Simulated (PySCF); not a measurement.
C5H8BrNSi (SMILES C#C[C@H](/N=C/C)[SiH2]Br)

```xyz
16

C    -2.0668    1.7976   -0.6883
C    -1.5382    0.9391   -0.0408
C    -0.8614   -0.1176    0.6783
N     0.5709   -0.1316    0.6522
C     1.2472    0.5903   -0.1231
C     2.7303    0.4938   -0.1473
Si   -1.3036   -1.8458   -0.0245
Br   -3.4837   -2.1672    0.2223
H    -2.5571    2.5593   -1.2174
H    -1.1587   -0.0807    1.7346
H     0.7969    1.3193   -0.8107
H     3.0737   -0.2256    0.5908
H     3.0630    0.1878   -1.1388
H     3.1680    1.4688    0.0618
H    -1.0523   -1.8929   -1.4574
H    -0.6358   -2.8855    0.7383
```

Geometry: GFN2-xTB.

Level of theory: PySCF 2.14.0, PBE0/def2-SVPD, SCF density, gas phase.

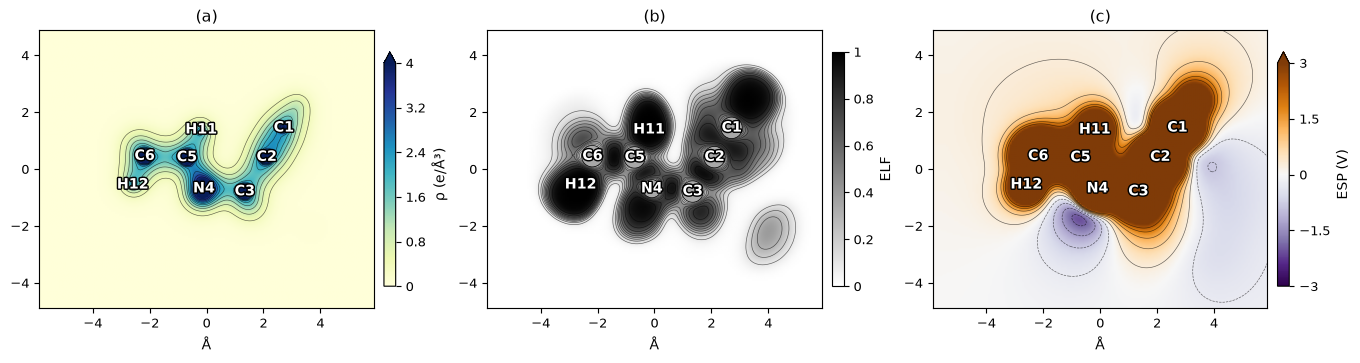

Figure 1. (a) electron density; (b) ELF; (c) electrostatic potential on the plane of atoms N4, C5 and H11. Grey discs cover the atomic cores in the ELF map.

> Interpret the plot.

The plane passes through C, N and H nuclei.
C–C (1.20 Å): ρ at the midpoint is about 2.7 e/Å³; the ELF peaks at about 0.80 between the atoms: a short, multiple covalent bond.
C–N (1.26 Å): ρ is about 2.9 e/Å³ halfway; the ELF peaks at about 0.90 between the atoms: a short, multiple covalent bond.
C–N (1.43 Å): ρ is about 2 e/Å³ halfway; the ELF peaks at about 0.90 between the atoms (a covalent bond).
The ELF also peaks beside N4, away from the bonds: lone-pair regions.
In this plane, outside the dense part of the molecule, the potential is most negative (−2.1 V) near N4.

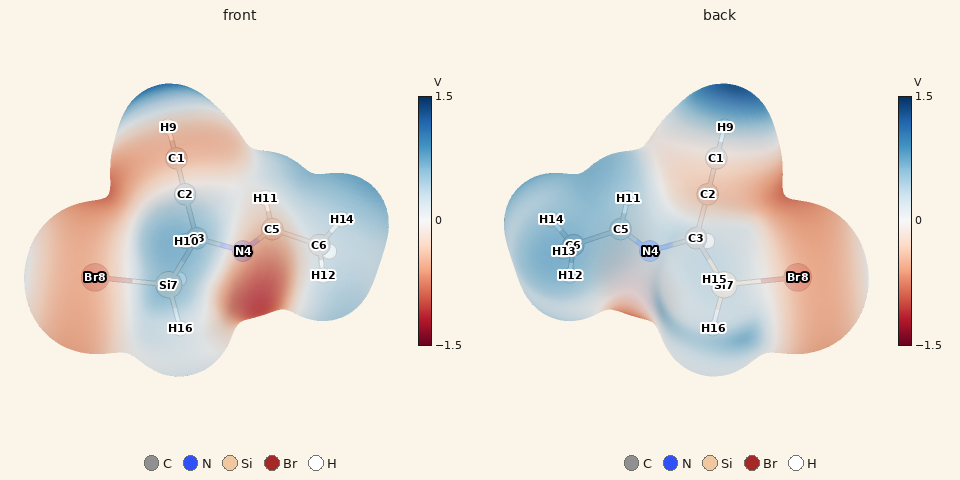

Figure 2. The electrostatic potential painted on the density surface at 0.001 e/bohr³, seen from the front and from behind; the colour scale runs from red (negative) to blue (positive).

> Where is the surface potential most negative and most positive?

The most negative region (about −1.1 V) lies over N4, the most positive (about +1.2 V) over H9. N4 is a likely acceptor of a hydrogen bond.

> How polar is the molecule by this calculation?

Its dipole moment is 2.66 D.

Time and hardware: the TDDFT PBE0/def2-SVPD run behind this (16 atoms in its input) took 88 s of wall time on one thread of Arm Neoverse V1, with a peak memory of 0.98 GiB. The host was shared with other jobs, which can slow a run.
